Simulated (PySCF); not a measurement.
**C₃H₇B₃O₃ (SMILES C=CB1OBOB(C)O1): density, localisation and related maps**

The calculation's input:

```
{"job": {"kind": "nmr", "xc": "PBE0", "basis": "pcSseg-1"}, "charge": 0, "multiplicity": 1}
C     -3.351894     0.040754     0.310312
C     -2.192066     0.691116     0.476426
B     -0.832703     0.017770     0.158187
O     -0.790928    -1.277320    -0.319937
B      0.404007    -1.880266    -0.594693
O      1.570996    -1.194805    -0.397855
B      1.567535     0.102976     0.073727
C      2.901029     0.891833     0.263455
O      0.351537     0.690392     0.346613
H     -4.321401     0.498573     0.532817
H     -3.366847    -0.990137    -0.059782
H     -2.204104     1.721566     0.848957
H      0.430107    -3.010616    -1.007761
H      2.858323     1.562053     1.134182
H      3.059274     1.535183    -0.619904
H      3.771105     0.226318     0.345274
```

Command:

```sh
OMP_NUM_THREADS=1 python probes_run.py task.json out
```

Geometry: PBE0-D3(BJ)/def2-SVP.

Computed with PBE0/pcSseg-1, SCF density, gas phase, non-relativistic (PySCF).

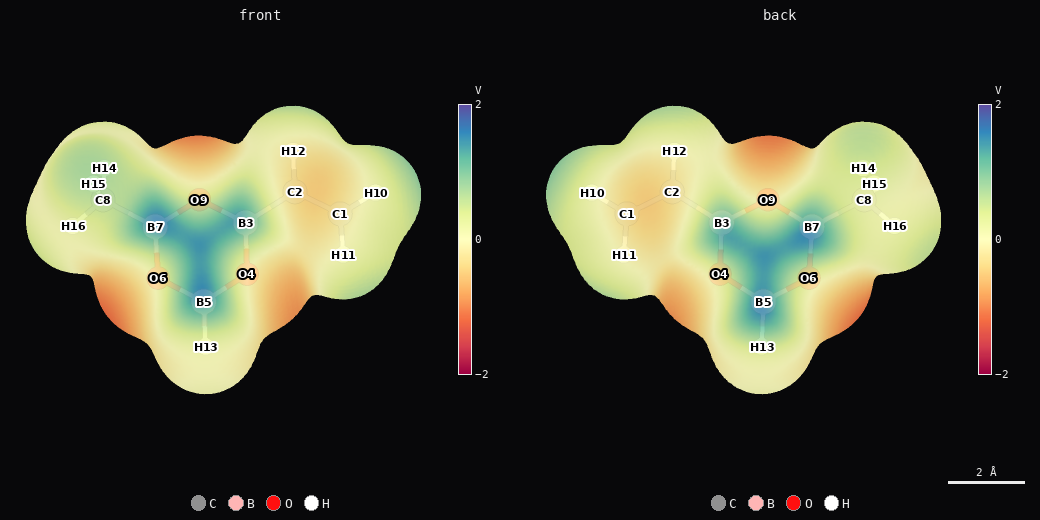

Figure 1. The electrostatic potential painted on the density surface at 0.002 e/bohr³, seen from the front and from behind; red is negative and blue positive.

Where is the surface potential most negative and most positive?

Answer. The most negative region (about −1.1 V) lies over O6, the most positive (about +1.5 V) over B3, B5 and B7. O6 is a likely acceptor of a hydrogen bond.

What dipole moment does the calculation give?

Answer. Its dipole moment is 0.77 D.

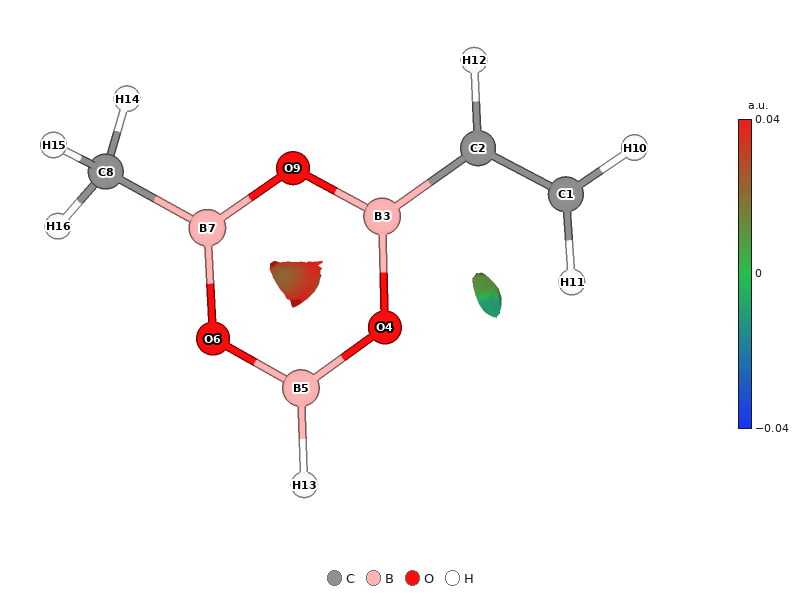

Figure 2. Non-covalent interaction (NCI) plot: the surface where the reduced density gradient is 0.5, for densities under 0.05 a.u., coloured by sign(λ₂)ρ; seen at a tilt.

Identify the weak interactions.

Answer. Near H11, O4 and C1: mostly steric crowding (olive to red); inside the ring or cage of B3, O4, B5, O6, B7 and O9: steric crowding (red).

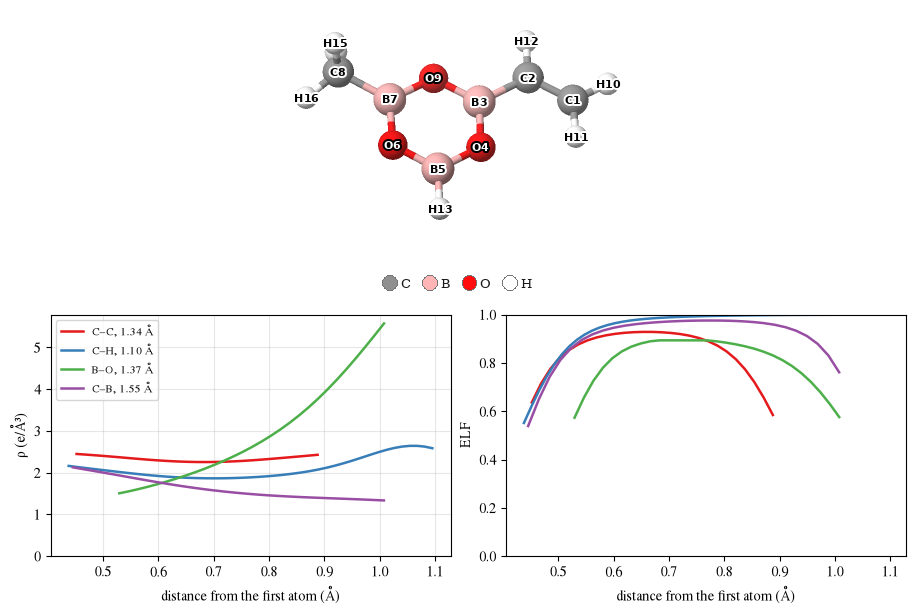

Figure 3. Total electron density and ELF along straight lines between neighbouring atoms. The curves leave out the atomic cores. The structure is drawn too.

What kind of bonding do the profiles show?

Answer. C–C (1.34 Å): ρ at the midpoint is about 2.3 e/Å³; the ELF peaks at about 0.95 between the atoms: a short, multiple covalent bond.
C–H (1.10 Å): ρ at the midpoint is about 2 e/Å³; the ELF climbs to about 1 towards the hydrogen, as it does in any bond to H; an ordinary covalent bond to hydrogen.
B–O (1.37 Å): the density is about 2.1 e/Å³ at the midpoint; the ELF peaks at about 0.90 between the atoms; a short, strongly polar bond.
C–B (1.55 Å): the density is about 1.5 e/Å³ at the midpoint; the ELF peaks at about 1 between the atoms: localised, covalent bonding.

The PBE0/pcSseg-1 NMR shielding run behind this (16 atoms in its input) needed 24 s on one thread (processor not recorded).
